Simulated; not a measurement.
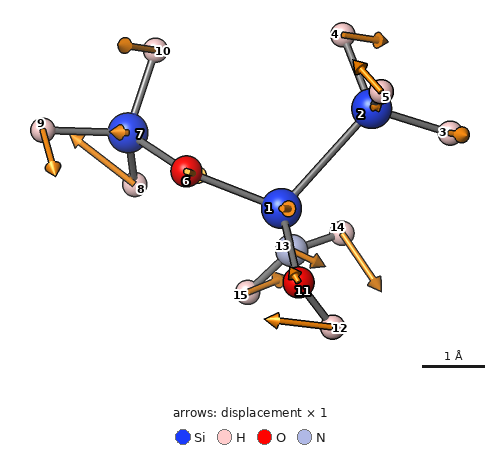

A relaxation of Si₃NH₉O₂. The starting structure is drawn; orange arrows show the displacements, at their true length. The two geometries are superimposed by the best rigid fit.

The picture is a ball-and-stick view, seen from a free direction.

The run prepares the start of a later molecular dynamics calculation, from a guessed geometry.

Level of theory: RKS PBE0/6-31G. (no spin polarisation; force threshold 0.02 eV/Å; at most 40 steps)

### What happened in the run?

Over 30 accepted moves (33 points after the start) the energy falls by 89.3 kJ/mol. Largest force component: 2.4 eV/Å at the start, 0.019 eV/Å at the end. The line search rejected the trial steps at points 12, 15, 16 of the run, counted from 0. The forces were under the threshold at step 17 (counted from 0), but the run went on from there. The largest move after the best rigid fit is that of H8, 1.37 Å. By element the largest moves are H 1.37 Å, O 1.16 Å, N 0.65 Å, Si 0.51 Å. Some distances before and after: Si1–Si7 2.980 → 3.322 Å, Si1–Si2 2.220 → 2.342 Å, Si1–N13 1.819 → 1.747 Å, N13–H14 1.060 → 1.006 Å. Among the angles between lasting bonds that change: Si1–O6–Si7 125.0° → 158.4°, Si1–O11–H12 109.5° → 122.4°, Si2–Si1–O11 109.5° → 102.1°. Among other motions, groups turn about Si1–O6 by about 155°, O6–Si7 by about 135°, Si1–O11 by about 75°.

Limits of the set-up: the basis has no polarisation functions, which atoms past neon need.

The PBE0/6-31G relaxation behind this (15 atoms in its input) needed 4.2 min (wall time) on one thread of Arm Neoverse V1, with a peak memory of 0.22 GiB. Command: `dft run input.yaml --threads 1 --pin off --max-ram 2048MiB --backend cpu --events-out ev --progress --plain --runs-dir out`. The host was shared, so the time is rough. The program was a development build.
